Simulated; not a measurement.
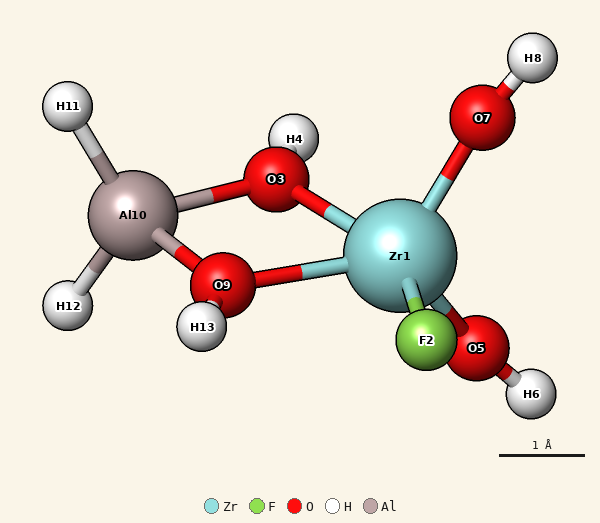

The starting structure (ball-and-stick view, seen at a tilt; atoms are numbered from 1 in the order of the input). Sticks mark near contacts.

Molecular dynamics, with input and output: AlZrH$_{6}$O$_{4}$F (part 1 of 3)

System: AlZrH$_{6}$O$_{4}$F.
Method: RKS PBE/def2-SVP.

It belongs to a series of runs on one base structure; here: dynamics from the highest image of the converged band. Figures and captions count atoms from 1; the log counts them from 0 in places.

### Input file
```yaml
crystal:
  periodic: [false, false, false]
  atoms:
    - { symbol: Zr, position_ang: [-0.245367, 0.259715, 0.423002] }
    - { symbol: F, position_ang: [-1.609012, 0.557339, 1.771751] }
    - { symbol: O, position_ang: [1.886625, 0.382416, -0.141558] }
    - { symbol: H, position_ang: [2.276126, 0.120078, -0.99074] }
    - { symbol: O, position_ang: [-0.915569, 1.285161, -1.064042] }
    - { symbol: H, position_ang: [-1.473234, 1.673798, -1.750699] }
    - { symbol: O, position_ang: [-0.42512, -1.631579, 0.109006] }
    - { symbol: H, position_ang: [-0.69783, -2.553962, 0.020163] }
    - { symbol: O, position_ang: [1.022333, 1.149625, 1.970287] }
    - { symbol: Al, position_ang: [2.764516, 1.168161, 1.303781] }
    - { symbol: H, position_ang: [3.717997, 0.13496, 2.079139] }
    - { symbol: H, position_ang: [3.274314, 2.65355, 0.969826] }
    - { symbol: H, position_ang: [0.67452, 1.43894, 2.829483] }
basis:
  gaussian: { orbitals: def2-SVP }
hamiltonian:
  xc: pbe
md:
  timestep: 0.5
  n_steps: 200
  ensemble: nve
  temperature: 100.0
  initial_velocities: maxwell_boltzmann
  seed: 3373
```

Run on 4 threads of AMD EPYC (Zen 3), 24 GiB of memory available, shared host.

Launch command:
```bash
dft run input.yaml --threads 4 --pin off --max-ram 5120MiB --backend cpu --events-out ev --progress --plain --runs-dir out
```

### Log
```
Engine: dft, x86_64-unknown-linux-gnu
Functional definition: PBE
  parameter kappa = 0.804
  parameter beta = 0.06672455060314922
  exchange = pbe_x(kappa = kappa, mu = beta*pi^2/3)
  correlation = pbe_c(beta = beta)
1539 factors; their error is unknown
mean field evaluation 1: about -18842.5333 eV, gradient 1.1e2 eV
mean field evaluation 2: about -18660.6390 eV, gradient 3.1e2 eV
mean field evaluation 4: about -18863.5088 eV, gradient 3.3e1 eV
mean field evaluation 8: about -18865.4502 eV, gradient 3.2e-1 eV
mean field evaluation 16: about -18865.3984 eV, gradient 3.2e-3 eV
mean field -18865.39842192 eV, -693.2906045792 hartree, gradient 3.7e-5 eV, S^2 0.000000; 0 other end points of the search recorded, 0 dependent functions left out
the calculation of the forces begins
reference -18865.39851306 eV, -693.2906079286 hartree; 36, 36 occupied and 113, 113 virtual orbitals, 1539 factors
md step     0: t =     0.00 fs  T =   100.0 K  F+E_penalty+E_count = -18865.39842192 eV  E_kin = 0.142186 eV  conserved = -18865.25623592 eV  (32 SCF iters)
these checks for a lower state are left out or cut short: starts, cluster_reference, orbital_swaps, neighbouring_geometries, increment
1539 factors; their error is unknown
mean field -18865.39622108 eV, -693.2905236997 hartree, gradient 1.7e-5 eV, S^2 0.000000; 0 other end points of the search recorded, 0 dependent functions left out
the calculation of the forces begins
reference -18865.39631217 eV, -693.2905270474 hartree; 36, 36 occupied and 113, 113 virtual orbitals, 1539 factors
md step     1: t =     0.50 fs  T =    98.5 K  F+E_penalty+E_count = -18865.39622108 eV  E_kin = 0.140052 eV  conserved = -18865.25616885 eV  (32 SCF iters)
[... from here on the SCF iterations and repeated set-up lines of each step are left out, up to the last step ...]
md step     2: t =     1.00 fs  T =    94.5 K  F+E_penalty+E_count = -18865.39037185 eV  E_kin = 0.134349 eV  conserved = -18865.25602330 eV  (32 SCF iters)
md step     3: t =     1.50 fs  T =    89.5 K  F+E_penalty+E_count = -18865.38310918 eV  E_kin = 0.127239 eV  conserved = -18865.25586973 eV  (33 SCF iters)
md step     4: t =     2.00 fs  T =    85.1 K  F+E_penalty+E_count = -18865.37682265 eV  E_kin = 0.121051 eV  conserved = -18865.25577156 eV  (32 SCF iters)
md step     5: t =     2.50 fs  T =    82.5 K  F+E_penalty+E_count = -18865.37305287 eV  E_kin = 0.117289 eV  conserved = -18865.25576394 eV  (32 SCF iters)
md step     6: t =     3.00 fs  T =    81.6 K  F+E_penalty+E_count = -18865.37192530 eV  E_kin = 0.116080 eV  conserved = -18865.25584551 eV  (31 SCF iters)
md step     7: t =     3.50 fs  T =    81.7 K  F+E_penalty+E_count = -18865.37217147 eV  E_kin = 0.116192 eV  conserved = -18865.25597941 eV  (31 SCF iters)
md step     8: t =     4.00 fs  T =    81.3 K  F+E_penalty+E_count = -18865.37172216 eV  E_kin = 0.115619 eV  conserved = -18865.25610276 eV  (32 SCF iters)
md step     9: t =     4.50 fs  T =    79.2 K  F+E_penalty+E_count = -18865.36869922 eV  E_kin = 0.112550 eV  conserved = -18865.25614907 eV  (32 SCF iters)
md step    10: t =     5.00 fs  T =    74.8 K  F+E_penalty+E_count = -18865.36244186 eV  E_kin = 0.106360 eV  conserved = -18865.25608137 eV  (32 SCF iters)
md step    11: t =     5.50 fs  T =    69.0 K  F+E_penalty+E_count = -18865.35404866 eV  E_kin = 0.098126 eV  conserved = -18865.25592313 eV  (31 SCF iters)
md step    12: t =     6.00 fs  T =    63.5 K  F+E_penalty+E_count = -18865.34598041 eV  E_kin = 0.090220 eV  conserved = -18865.25576032 eV  (32 SCF iters)
md step    13: t =     6.50 fs  T =    59.8 K  F+E_penalty+E_count = -18865.34073272 eV  E_kin = 0.085038 eV  conserved = -18865.25569489 eV  (31 SCF iters)
md step    14: t =     7.00 fs  T =    58.7 K  F+E_penalty+E_count = -18865.33929848 eV  E_kin = 0.083525 eV  conserved = -18865.25577312 eV  (31 SCF iters)
md step    15: t =     7.50 fs  T =    59.5 K  F+E_penalty+E_count = -18865.34047989 eV  E_kin = 0.084531 eV  conserved = -18865.25594842 eV  (31 SCF iters)
md step    16: t =     8.00 fs  T =    60.1 K  F+E_penalty+E_count = -18865.34158361 eV  E_kin = 0.085467 eV  conserved = -18865.25611644 eV  (31 SCF iters)
md step    17: t =     8.50 fs  T =    58.9 K  F+E_penalty+E_count = -18865.33999848 eV  E_kin = 0.083812 eV  conserved = -18865.25618689 eV  (31 SCF iters)
md step    18: t =     9.00 fs  T =    55.2 K  F+E_penalty+E_count = -18865.33458662 eV  E_kin = 0.078453 eV  conserved = -18865.25613344 eV  (32 SCF iters)
md step    19: t =     9.50 fs  T =    49.3 K  F+E_penalty+E_count = -18865.32612456 eV  E_kin = 0.070131 eV  conserved = -18865.25599340 eV  (31 SCF iters)
md step    20: t =    10.00 fs  T =    42.8 K  F+E_penalty+E_count = -18865.31675817 eV  E_kin = 0.060922 eV  conserved = -18865.25583597 eV  (31 SCF iters)
md step    21: t =    10.50 fs  T =    37.4 K  F+E_penalty+E_count = -18865.30893376 eV  E_kin = 0.053206 eV  conserved = -18865.25572746 eV  (31 SCF iters)
md step    22: t =    11.00 fs  T =    34.2 K  F+E_penalty+E_count = -18865.30435026 eV  E_kin = 0.048642 eV  conserved = -18865.25570798 eV  (26 SCF iters)
md step    23: t =    11.50 fs  T =    33.4 K  F+E_penalty+E_count = -18865.30331605 eV  E_kin = 0.047535 eV  conserved = -18865.25578119 eV  (25 SCF iters)
md step    24: t =    12.00 fs  T =    34.3 K  F+E_penalty+E_count = -18865.30469027 eV  E_kin = 0.048776 eV  conserved = -18865.25591379 eV  (31 SCF iters)
md step    25: t =    12.50 fs  T =    35.4 K  F+E_penalty+E_count = -18865.30641663 eV  E_kin = 0.050372 eV  conserved = -18865.25604454 eV  (31 SCF iters)
md step    26: t =    13.00 fs  T =    35.4 K  F+E_penalty+E_count = -18865.30649395 eV  E_kin = 0.050389 eV  conserved = -18865.25610502 eV  (32 SCF iters)
md step    27: t =    13.50 fs  T =    33.7 K  F+E_penalty+E_count = -18865.30403773 eV  E_kin = 0.047985 eV  conserved = -18865.25605225 eV  (31 SCF iters)
md step    28: t =    14.00 fs  T =    31.0 K  F+E_penalty+E_count = -18865.29991713 eV  E_kin = 0.044015 eV  conserved = -18865.25590167 eV  (31 SCF iters)
md step    29: t =    14.50 fs  T =    28.7 K  F+E_penalty+E_count = -18865.29647939 eV  E_kin = 0.040745 eV  conserved = -18865.25573425 eV  (32 SCF iters)
md step    30: t =    15.00 fs  T =    28.6 K  F+E_penalty+E_count = -18865.29629454 eV  E_kin = 0.040640 eV  conserved = -18865.25565494 eV  (24 SCF iters)
md step    31: t =    15.50 fs  T =    31.5 K  F+E_penalty+E_count = -18865.30056750 eV  E_kin = 0.044847 eV  conserved = -18865.25572062 eV  (24 SCF iters)
md step    32: t =    16.00 fs  T =    36.8 K  F+E_penalty+E_count = -18865.30828739 eV  E_kin = 0.052391 eV  conserved = -18865.25589597 eV  (31 SCF iters)
md step    33: t =    16.50 fs  T =    42.7 K  F+E_penalty+E_count = -18865.31675618 eV  E_kin = 0.060676 eV  conserved = -18865.25607972 eV  (31 SCF iters)
md step    34: t =    17.00 fs  T =    47.1 K  F+E_penalty+E_count = -18865.32311585 eV  E_kin = 0.066940 eV  conserved = -18865.25617594 eV  (32 SCF iters)
md step    35: t =    17.50 fs  T =    49.0 K  F+E_penalty+E_count = -18865.32582286 eV  E_kin = 0.069674 eV  conserved = -18865.25614881 eV  (31 SCF iters)
md step    36: t =    18.00 fs  T =    48.7 K  F+E_penalty+E_count = -18865.32523380 eV  E_kin = 0.069206 eV  conserved = -18865.25602808 eV  (31 SCF iters)
md step    37: t =    18.50 fs  T =    47.3 K  F+E_penalty+E_count = -18865.32318013 eV  E_kin = 0.067300 eV  conserved = -18865.25587995 eV  (32 SCF iters)
md step    38: t =    19.00 fs  T =    46.5 K  F+E_penalty+E_count = -18865.32195270 eV  E_kin = 0.066181 eV  conserved = -18865.25577153 eV  (31 SCF iters)
md step    39: t =    19.50 fs  T =    47.5 K  F+E_penalty+E_count = -18865.32324294 eV  E_kin = 0.067496 eV  conserved = -18865.25574648 eV  (32 SCF iters)
md step    40: t =    20.00 fs  T =    50.4 K  F+E_penalty+E_count = -18865.32744386 eV  E_kin = 0.071630 eV  conserved = -18865.25581336 eV  (32 SCF iters)
md step    41: t =    20.50 fs  T =    54.6 K  F+E_penalty+E_count = -18865.33351326 eV  E_kin = 0.077570 eV  conserved = -18865.25594373 eV  (32 SCF iters)
md step    42: t =    21.00 fs  T =    58.6 K  F+E_penalty+E_count = -18865.33943132 eV  E_kin = 0.083352 eV  conserved = -18865.25607952 eV  (33 SCF iters)
md step    43: t =    21.50 fs  T =    61.2 K  F+E_penalty+E_count = -18865.34312234 eV  E_kin = 0.086970 eV  conserved = -18865.25615194 eV  (33 SCF iters)
md step    44: t =    22.00 fs  T =    61.5 K  F+E_penalty+E_count = -18865.34352287 eV  E_kin = 0.087409 eV  conserved = -18865.25611342 eV  (32 SCF iters)
md step    45: t =    22.50 fs  T =    60.0 K  F+E_penalty+E_count = -18865.34129496 eV  E_kin = 0.085324 eV  conserved = -18865.25597088 eV  (33 SCF iters)
md step    46: t =    23.00 fs  T =    58.3 K  F+E_penalty+E_count = -18865.33867836 eV  E_kin = 0.082880 eV  conserved = -18865.25579812 eV  (32 SCF iters)
md step    47: t =    23.50 fs  T =    58.1 K  F+E_penalty+E_count = -18865.33833853 eV  E_kin = 0.082638 eV  conserved = -18865.25570047 eV  (33 SCF iters)
md step    48: t =    24.00 fs  T =    60.5 K  F+E_penalty+E_count = -18865.34176702 eV  E_kin = 0.086022 eV  conserved = -18865.25574454 eV  (32 SCF iters)
md step    49: t =    24.50 fs  T =    65.0 K  F+E_penalty+E_count = -18865.34828378 eV  E_kin = 0.092376 eV  conserved = -18865.25590735 eV  (32 SCF iters)
md step    50: t =    25.00 fs  T =    69.8 K  F+E_penalty+E_count = -18865.35538099 eV  E_kin = 0.099288 eV  conserved = -18865.25609331 eV  (33 SCF iters)
md step    51: t =    25.50 fs  T =    73.1 K  F+E_penalty+E_count = -18865.36016234 eV  E_kin = 0.103959 eV  conserved = -18865.25620295 eV  (32 SCF iters)
md step    52: t =    26.00 fs  T =    73.6 K  F+E_penalty+E_count = -18865.36087243 eV  E_kin = 0.104682 eV  conserved = -18865.25619083 eV  (32 SCF iters)
md step    53: t =    26.50 fs  T =    71.4 K  F+E_penalty+E_count = -18865.35762365 eV  E_kin = 0.101545 eV  conserved = -18865.25607877 eV  (32 SCF iters)
md step    54: t =    27.00 fs  T =    67.6 K  F+E_penalty+E_count = -18865.35209986 eV  E_kin = 0.096171 eV  conserved = -18865.25592892 eV  (32 SCF iters)
md step    55: t =    27.50 fs  T =    63.9 K  F+E_penalty+E_count = -18865.34660692 eV  E_kin = 0.090798 eV  conserved = -18865.25580907 eV  (32 SCF iters)
md step    56: t =    28.00 fs  T =    61.4 K  F+E_penalty+E_count = -18865.34300746 eV  E_kin = 0.087241 eV  conserved = -18865.25576676 eV  (33 SCF iters)
md step    57: t =    28.50 fs  T =    60.6 K  F+E_penalty+E_count = -18865.34196143 eV  E_kin = 0.086145 eV  conserved = -18865.25581612 eV  (32 SCF iters)
md step    58: t =    29.00 fs  T =    61.0 K  F+E_penalty+E_count = -18865.34269989 eV  E_kin = 0.086765 eV  conserved = -18865.25593466 eV  (33 SCF iters)
md step    59: t =    29.50 fs  T =    61.4 K  F+E_penalty+E_count = -18865.34338915 eV  E_kin = 0.087321 eV  conserved = -18865.25606788 eV  (32 SCF iters)
md step    60: t =    30.00 fs  T =    60.4 K  F+E_penalty+E_count = -18865.34199045 eV  E_kin = 0.085843 eV  conserved = -18865.25614781 eV  (33 SCF iters)
md step    61: t =    30.50 fs  T =    57.1 K  F+E_penalty+E_count = -18865.33732516 eV  E_kin = 0.081204 eV  conserved = -18865.25612123 eV  (32 SCF iters)
md step    62: t =    31.00 fs  T =    52.0 K  F+E_penalty+E_count = -18865.32987541 eV  E_kin = 0.073890 eV  conserved = -18865.25598513 eV  (32 SCF iters)
md step    63: t =    31.50 fs  T =    46.4 K  F+E_penalty+E_count = -18865.32179161 eV  E_kin = 0.065988 eV  conserved = -18865.25580362 eV  (32 SCF iters)
md step    64: t =    32.00 fs  T =    42.3 K  F+E_penalty+E_count = -18865.31588338 eV  E_kin = 0.060202 eV  conserved = -18865.25568091 eV  (32 SCF iters)
md step    65: t =    32.50 fs  T =    41.0 K  F+E_penalty+E_count = -18865.31403268 eV  E_kin = 0.058338 eV  conserved = -18865.25569436 eV  (25 SCF iters)
md step    66: t =    33.00 fs  T =    42.3 K  F+E_penalty+E_count = -18865.31603436 eV  E_kin = 0.060198 eV  conserved = -18865.25583645 eV  (32 SCF iters)
md step    67: t =    33.50 fs  T =    44.8 K  F+E_penalty+E_count = -18865.31970542 eV  E_kin = 0.063684 eV  conserved = -18865.25602099 eV  (33 SCF iters)
md step    68: t =    34.00 fs  T =    46.4 K  F+E_penalty+E_count = -18865.32218244 eV  E_kin = 0.066037 eV  conserved = -18865.25614548 eV  (32 SCF iters)
md step    69: t =    34.50 fs  T =    45.9 K  F+E_penalty+E_count = -18865.32148848 eV  E_kin = 0.065334 eV  conserved = -18865.25615477 eV  (32 SCF iters)
md step    70: t =    35.00 fs  T =    43.2 K  F+E_penalty+E_count = -18865.31741305 eV  E_kin = 0.061354 eV  conserved = -18865.25605955 eV  (30 SCF iters)
md step    71: t =    35.50 fs  T =    39.0 K  F+E_penalty+E_count = -18865.31137996 eV  E_kin = 0.055463 eV  conserved = -18865.25591649 eV  (31 SCF iters)
md step    72: t =    36.00 fs  T =    35.0 K  F+E_penalty+E_count = -18865.30558994 eV  E_kin = 0.049797 eV  conserved = -18865.25579288 eV  (31 SCF iters)
md step    73: t =    36.50 fs  T =    32.5 K  F+E_penalty+E_count = -18865.30196596 eV  E_kin = 0.046226 eV  conserved = -18865.25573979 eV  (26 SCF iters)
md step    74: t =    37.00 fs  T =    32.0 K  F+E_penalty+E_count = -18865.30133901 eV  E_kin = 0.045562 eV  conserved = -18865.25577707 eV  (26 SCF iters)
md step    75: t =    37.50 fs  T =    33.2 K  F+E_penalty+E_count = -18865.30312870 eV  E_kin = 0.047240 eV  conserved = -18865.25588851 eV  (31 SCF iters)
md step    76: t =    38.00 fs  T =    34.9 K  F+E_penalty+E_count = -18865.30560541 eV  E_kin = 0.049580 eV  conserved = -18865.25602530 eV  (31 SCF iters)
md step    77: t =    38.50 fs  T =    35.6 K  F+E_penalty+E_count = -18865.30666946 eV  E_kin = 0.050549 eV  conserved = -18865.25612046 eV  (32 SCF iters)
md step    78: t =    39.00 fs  T =    34.3 K  F+E_penalty+E_count = -18865.30490257 eV  E_kin = 0.048787 eV  conserved = -18865.25611562 eV  (31 SCF iters)
md step    79: t =    39.50 fs  T =    31.3 K  F+E_penalty+E_count = -18865.30045033 eV  E_kin = 0.044453 eV  conserved = -18865.25599684 eV  (32 SCF iters)
md step    80: t =    40.00 fs  T =    27.7 K  F+E_penalty+E_count = -18865.29519855 eV  E_kin = 0.039381 eV  conserved = -18865.25581732 eV  (32 SCF iters)
md step    81: t =    40.50 fs  T =    25.5 K  F+E_penalty+E_count = -18865.29193314 eV  E_kin = 0.036255 eV  conserved = -18865.25567785 eV  (32 SCF iters)
md step    82: t =    41.00 fs  T =    26.1 K  F+E_penalty+E_count = -18865.29279593 eV  E_kin = 0.037130 eV  conserved = -18865.25566559 eV  (32 SCF iters)
md step    83: t =    41.50 fs  T =    29.7 K  F+E_penalty+E_count = -18865.29797290 eV  E_kin = 0.042183 eV  conserved = -18865.25579014 eV  (32 SCF iters)
md step    84: t =    42.00 fs  T =    34.9 K  F+E_penalty+E_count = -18865.30554842 eV  E_kin = 0.049572 eV  conserved = -18865.25597663 eV  (32 SCF iters)
md step    85: t =    42.50 fs  T =    39.7 K  F+E_penalty+E_count = -18865.31263246 eV  E_kin = 0.056512 eV  conserved = -18865.25612057 eV  (31 SCF iters)
md step    86: t =    43.00 fs  T =    42.8 K  F+E_penalty+E_count = -18865.31694958 eV  E_kin = 0.060794 eV  conserved = -18865.25615578 eV  (31 SCF iters)
md step    87: t =    43.50 fs  T =    43.5 K  F+E_penalty+E_count = -18865.31788160 eV  E_kin = 0.061800 eV  conserved = -18865.25608177 eV  (31 SCF iters)
md step    88: t =    44.00 fs  T =    42.6 K  F+E_penalty+E_count = -18865.31651177 eV  E_kin = 0.060563 eV  conserved = -18865.25594875 eV  (31 SCF iters)
md step    89: t =    44.50 fs  T =    41.5 K  F+E_penalty+E_count = -18865.31487160 eV  E_kin = 0.059048 eV  conserved = -18865.25582358 eV  (31 SCF iters)
md step    90: t =    45.00 fs  T =    41.6 K  F+E_penalty+E_count = -18865.31489849 eV  E_kin = 0.059138 eV  conserved = -18865.25576094 eV  (32 SCF iters)
md step    91: t =    45.50 fs  T =    43.4 K  F+E_penalty+E_count = -18865.31756523 eV  E_kin = 0.061778 eV  conserved = -18865.25578679 eV  (32 SCF iters)
md step    92: t =    46.00 fs  T =    46.8 K  F+E_penalty+E_count = -18865.32246462 eV  E_kin = 0.066573 eV  conserved = -18865.25589165 eV  (32 SCF iters)
md step    93: t =    46.50 fs  T =    50.6 K  F+E_penalty+E_count = -18865.32796491 eV  E_kin = 0.071933 eV  conserved = -18865.25603169 eV  (32 SCF iters)
md step    94: t =    47.00 fs  T =    53.3 K  F+E_penalty+E_count = -18865.33190697 eV  E_kin = 0.075765 eV  conserved = -18865.25614199 eV  (31 SCF iters)
md step    95: t =    47.50 fs  T =    53.8 K  F+E_penalty+E_count = -18865.33263335 eV  E_kin = 0.076474 eV  conserved = -18865.25615962 eV  (31 SCF iters)
md step    96: t =    48.00 fs  T =    52.0 K  F+E_penalty+E_count = -18865.32994687 eV  E_kin = 0.073887 eV  conserved = -18865.25605988 eV  (30 SCF iters)
md step    97: t =    48.50 fs  T =    48.9 K  F+E_penalty+E_count = -18865.32545422 eV  E_kin = 0.069571 eV  conserved = -18865.25588330 eV  (31 SCF iters)
md step    98: t =    49.00 fs  T =    46.5 K  F+E_penalty+E_count = -18865.32191000 eV  E_kin = 0.066184 eV  conserved = -18865.25572583 eV  (32 SCF iters)
md step    99: t =    49.50 fs  T =    46.5 K  F+E_penalty+E_count = -18865.32174040 eV  E_kin = 0.066057 eV  conserved = -18865.25568310 eV  (31 SCF iters)
md step   100: t =    50.00 fs  T =    49.1 K  F+E_penalty+E_count = -18865.32560254 eV  E_kin = 0.069821 eV  conserved = -18865.25578185 eV  (31 SCF iters)
md step   101: t =    50.50 fs  T =    53.5 K  F+E_penalty+E_count = -18865.33198363 eV  E_kin = 0.076024 eV  conserved = -18865.25595982 eV  (32 SCF iters)
md step   102: t =    51.00 fs  T =    57.7 K  F+E_penalty+E_count = -18865.33813230 eV  E_kin = 0.082019 eV  conserved = -18865.25611336 eV  (31 SCF iters)
md step   103: t =    51.50 fs  T =    60.1 K  F+E_penalty+E_count = -18865.34163293 eV  E_kin = 0.085466 eV  conserved = -18865.25616668 eV  (32 SCF iters)
md step   104: t =    52.00 fs  T =    60.1 K  F+E_penalty+E_count = -18865.34158804 eV  E_kin = 0.085480 eV  conserved = -18865.25610849 eV  (32 SCF iters)
```

Timing: the PBE/def2-SVP dynamics run behind this (13 atoms in its input) took 6.3 min on 4 threads of AMD EPYC 7B13 (Zen 3). The machine was shared, so the time is rough. The program was a development build.
